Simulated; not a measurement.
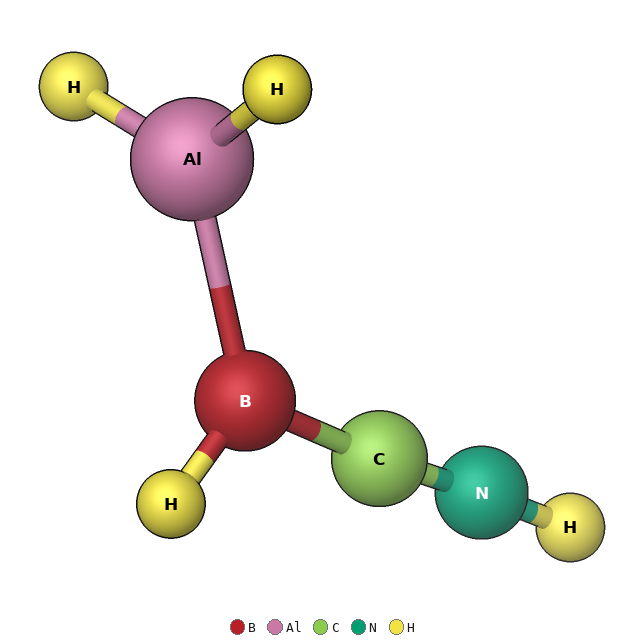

State: charge +1, singlet. The geometry was computed by an optimisation with PBE0-D4/def2-TZVP. No frequency run is at hand to confirm it as a minimum. Properties computed with RKS PBE0-D4/def2-TZVPP.

What does the calculation give?

The species is CH4AlBN(+).
- HOMO energy (Kohn–Sham orbital): −12.77 eV
- LUMO energy (Kohn–Sham orbital): −9.00 eV
- HOMO–LUMO gap: 3.78 eV
- dispersion correction: −8.7 kJ/mol

Run time: the PBE0-D4/def2-TZVPP run behind this (8 atoms in its input) took 2.4 s (wall time) on 2 threads of Arm Neoverse V2. The host was shared, so the time is rough. The program was a development build.
